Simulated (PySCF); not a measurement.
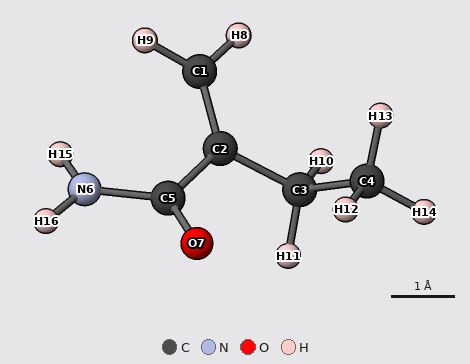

*The structure (ball-and-stick view, seen at a tilt; atoms are numbered from 1 in the order of the input).*

# NMR shielding calculation of C5H9NO

C5H9NO, SMILES C=C(CC)C(N)=O, computed with GIAO PBE0/pcSseg-1 NMR shielding, non-relativistic, gas phase (PySCF 2.14.0).

The geometry comes from this level: GFN2-xTB. It belongs to a series of runs on one base structure; here: PBE0/pcSseg-1; grid level 3; aux def2-qzvpp-jkfit. Figures and captions count atoms from 1; the log counts them from 0 in places.

Input file
```
{"job": {"kind": "nmr", "xc": "PBE0", "basis": "pcSseg-1", "pop": true, "grid": 3, "scf": {"aux": "def2-qzvpp-jkfit"}}, "charge": 0, "multiplicity": 1}
C     -0.524601     0.949678     1.335911
C     -0.222770     0.354056     0.189219
C      1.118552     0.495622    -0.472610
C      2.021218    -0.685845    -0.112698
C     -1.175143    -0.584896    -0.483240
N     -2.475714    -0.203236    -0.432875
O     -0.829500    -1.604121    -1.041909
H      0.180099     1.598262     1.830526
H     -1.460805     0.794066     1.846169
H      1.585708     1.429384    -0.153566
H      0.987198     0.520168    -1.555999
H      1.553442    -1.612605    -0.432130
H      2.181747    -0.725760     0.962464
H      2.984049    -0.587370    -0.608377
H     -2.763148     0.661880    -0.014172
H     -3.167930    -0.790339    -0.868123
```

The first line tells a small driver script what to run in PySCF; the rest is the geometry in Å.

Run as:
```bash
OMP_NUM_THREADS=1 python <driver script> task.json out
```

The program's output
```
final grid: 186848 points
cycle   1  E = -325.3550631798  dE =  1.011e+00  |g| = 8.629e-01  |ddm| = 3.521e+00
cycle   2  E = -324.8605953029  dE =  4.945e-01  |g| = 1.785e+00  |ddm| = 2.571e+00
cycle   3  E = -325.4965965772  dE = -6.360e-01  |g| = 2.372e-01  |ddm| = 2.030e+00
cycle   4  E = -325.5083689446  dE = -1.177e-02  |g| = 7.507e-02  |ddm| = 2.336e-01
cycle   5  E = -325.5094240027  dE = -1.055e-03  |g| = 2.285e-02  |ddm| = 5.642e-02
cycle   6  E = -325.5095380089  dE = -1.140e-04  |g| = 6.574e-03  |ddm| = 2.357e-02
cycle   7  E = -325.5095470256  dE = -9.017e-06  |g| = 2.468e-03  |ddm| = 6.780e-03
cycle   8  E = -325.5095483727  dE = -1.347e-06  |g| = 6.146e-04  |ddm| = 2.102e-03
cycle   9  E = -325.5095484614  dE = -8.877e-08  |g| = 1.943e-04  |ddm| = 8.982e-04
cycle  10  E = -325.5095484701  dE = -8.647e-09  |g| = 4.606e-05  |ddm| = 2.211e-04
cycle  11  E = -325.5095484706  dE = -5.227e-10  |g| = 1.051e-05  |ddm| = 7.649e-05
converged SCF energy = -325.5095484706

GIAO shielding tensors (ppm)
atom      isotropic    diamagn.    paramagn.     s11        s22        s33       span
  0 C       65.604     253.891    -188.287    -42.668     83.863    155.617    198.285
  1 C       27.244     264.047    -236.803    -92.342     25.748    148.327    240.669
  2 C      152.456     245.191     -92.735    138.766    149.468    169.134     30.368
  3 C      166.614     247.299     -80.685    150.049    163.284    186.509     36.460
  4 C       14.542     245.361    -230.819    -74.464     22.699     95.390    169.854
  5 N      153.332     323.481    -170.149     66.780    152.274    240.944    174.164
  6 O      -70.347     402.486    -472.833   -359.212   -192.830    341.002    700.214
  7 H       26.162      32.018      -5.856     23.202     25.092     30.192      6.990
  8 H       26.105      32.317      -6.212     23.065     25.284     29.967      6.902
  9 H       29.637      31.458      -1.820     25.431     28.765     34.716      9.285
 10 H       29.303      30.681      -1.378     26.236     28.307     33.365      7.130
 11 H       29.161      30.142      -0.980     23.613     29.545     34.327     10.714
 12 H       30.885      30.402       0.484     27.097     29.490     36.068      8.971
 13 H       30.542      28.565       1.977     26.546     27.444     37.637     11.092
 14 H       26.472      33.464      -6.992     21.355     26.234     31.827     10.472
 15 H       27.259      30.164      -2.905     23.007     23.540     35.231     12.223
```

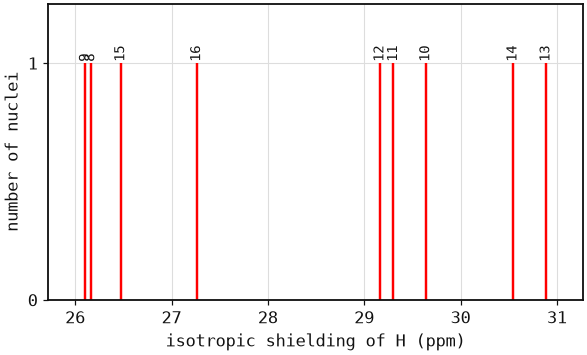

*Isotropic shieldings of the hydrogen nuclei in this fixed geometry, labelled by atom number; shielding grows to the right, so chemical shift grows to the left.*

The least shielded is H9 (26.1 ppm), the most shielded H13 (30.9 ppm).

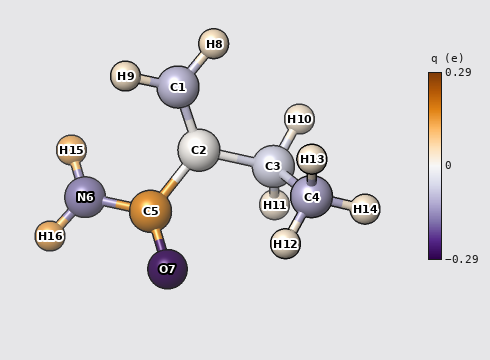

*Hirshfeld charges, as the colour of each atom (ball-and-stick view, seen at a tilt; atoms are numbered from 1 in the order of the input).*

By element: C −0.12 to +0.17, N −0.17, O −0.28 and H +0.03 to +0.14 e.

Results in brief

| quantity | value |
| --- | --- |
| outcome | converged |
| total energy | −325.509548 hartree |
| HOMO | −7.33 eV |
| LUMO | −0.72 eV |
| dipole moment | 3.47 D |
| isotropic shielding, C | 14.5 to 166.6 ppm |
| isotropic shielding, N | 153.3 ppm |
| isotropic shielding, O | −70.3 ppm |
| isotropic shielding, H | 26.1 to 30.9 ppm |
| hardware | 1 CPU thread, shared host |
| wall time | 21 s |
| peak memory | 0.71 GiB |

Notes

Settings chosen away from the usual ones: PBE0/pcSseg-1; grid level 3; aux def2-qzvpp-jkfit.

Hardware: one thread of Arm Neoverse V2. The machine was shared with other jobs.
